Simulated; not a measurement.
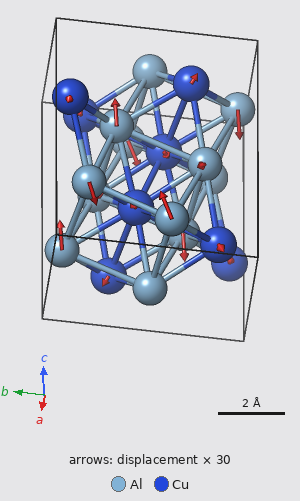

This is a relaxation of a crystal of Al₁₁Cu₈ (a generated structure, set up in P1) (coarse preliminary run). The starting structure is drawn; red arrows show the displacements (the part carried along by the change of the cell is left out), 30 times their true length.

Style: ball-and-stick. Shown: the cell of the calculation, from a free direction.

Case: 1 of 12 Al atoms taken out at random, relaxed further on a centred mesh.

All numbers below come from an electronic-structure code, DFT PBE, scalar-relativistic, plane waves, PAW. (plane-wave cutoff 420 eV; k-point mesh 4 × 4 × 3; occupations gaussian; smearing width 0.1 eV; no spin polarisation; cell and atoms relaxed; force threshold 0.04 eV/Å; at most 25 steps)

Q: Which element moves most?

A: Aluminium: up to 0.032 Å, against 0.014 Å for copper.

Q: What happened in the run?

A: The largest moves relative to the cell, 0.032 Å, are those of Al atoms. Largest moves by element: Al 0.032 Å, Cu 0.014 Å. The drawn cell changes at constant volume: a = b 6.413 → 6.452 Å (+0.6 %), c 7.255 → 7.139 Å (−1.6 %), α 90.0° → 89.8°, β 90.0° → 90.2°, γ 101.7° → 100.4°. Among the contacts that change: Al–Al 3.023 → 2.961 Å, Cu–Cu 2.942 → 2.880 Å, Cu–Cu 2.792 → 2.734 Å, Al–Al 2.914 → 2.957 Å. The space group stays C2/m (No. 12). After 2 accepted moves (3 points after the start) the energy has fallen by 3.6 meV per atom. Largest force component: 0.19 eV/Å at the start, 0.011 eV/Å at the end. The pressure goes from 0.10 to 0.03 GPa. The SCF was repeated once at an unchanged geometry on a basis and grid sized afresh for the cell, which shifted the energy by less than 0.05 meV per atom at most.

Timing: the PBE cell relaxation behind this (19 atoms in its input) needed 2.6 min of wall time on 4 threads of Arm Neoverse V1, with a peak memory of 1.3 GiB. Launch command: `dft run input.yaml --threads 4 --pin off --max-ram 9216MiB --backend cpu --events-out ev --progress --plain --runs-dir out`. The host was shared, so the time is rough. The program was a development build.
